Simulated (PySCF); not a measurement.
C2H11N3Si2

```xyz
18

C    -2.2795   -0.0654   -0.9687
C    -1.1445   -0.9248   -0.4256
N    -0.1253   -0.1283    0.1922
Si   -0.2105    1.2629    1.2280
N     1.5151    1.0526    1.3205
Si    1.5659   -0.4606    0.4504
N     2.4049   -0.6318   -1.0388
H    -2.7618    0.4664   -0.1516
H    -3.0175   -0.6837   -1.4748
H    -1.8866    0.6668   -1.6694
H    -0.6878   -1.4957   -1.2414
H    -1.5602   -1.6526    0.2906
H    -0.9254    1.0510    2.4877
H    -0.5997    2.5069    0.5663
H     2.1819    1.4798    1.9357
H     1.9117   -1.6225    1.2613
H     3.3837   -0.8607   -1.0115
H     2.2269    0.0460   -1.7625
```

Geometry: GFN2-xTB, NEB image 0 of 0 to 8.

Computed with PBE0/pcSseg-1, SCF density, gas phase, non-relativistic in PySCF 2.14.0.

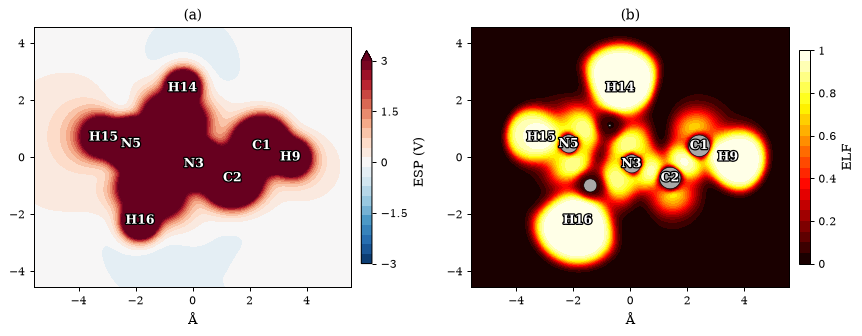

Figure 1. (a) electrostatic potential; (b) ELF on the plane of atoms C2, C1 and H9. Grey discs cover the atomic cores in the ELF map.

> Describe what can be read from this map.

The section cuts through C, N and H sites. C–N (1.43 Å): the ELF peaks at about 0.90 between the atoms (a shared electron pair). C–C (1.52 Å): the ELF peaks at about 0.95 between the atoms (a shared electron pair). N–H (1.00 Å): the ELF climbs to about 1 towards the hydrogen, as it does in any bond to H (a covalent bond by its length). C–H (1.09 Å): the ELF climbs to about 1 towards the hydrogen (an ordinary covalent bond to hydrogen). In this plane, outside the dense part of the molecule, the potential is most negative (−0.3 V) near H16.

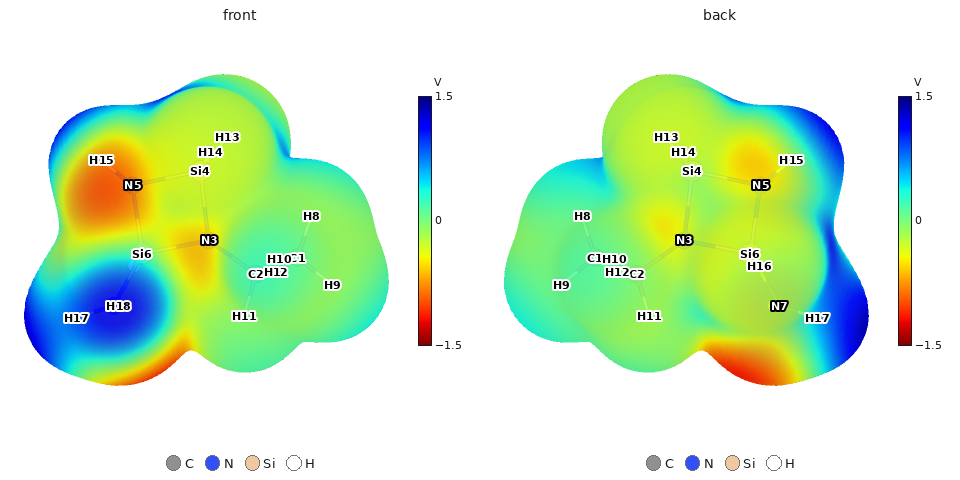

Figure 2. The electrostatic potential painted on the density surface at 0.001 e/bohr³, seen from the front and from behind; the colour scale runs from red (negative) to blue (positive).

> Where is the surface potential most negative and most positive?

The most negative region (about −1.1 V, or −25 kcal/mol for a unit charge) lies over N7, the most positive (about +1.3 V, or +30 kcal/mol for a unit charge) over H17. N7 is a likely acceptor of a hydrogen bond.

> What dipole moment does the calculation give?

Its dipole moment is 1.18 D.

Time and hardware: the PBE0/pcSseg-1 NMR shielding run behind this (18 atoms in its input) took 26 s of wall time on one thread of Intel Xeon 6975P-C, with a peak memory of 0.85 GiB. The host was shared with other jobs.
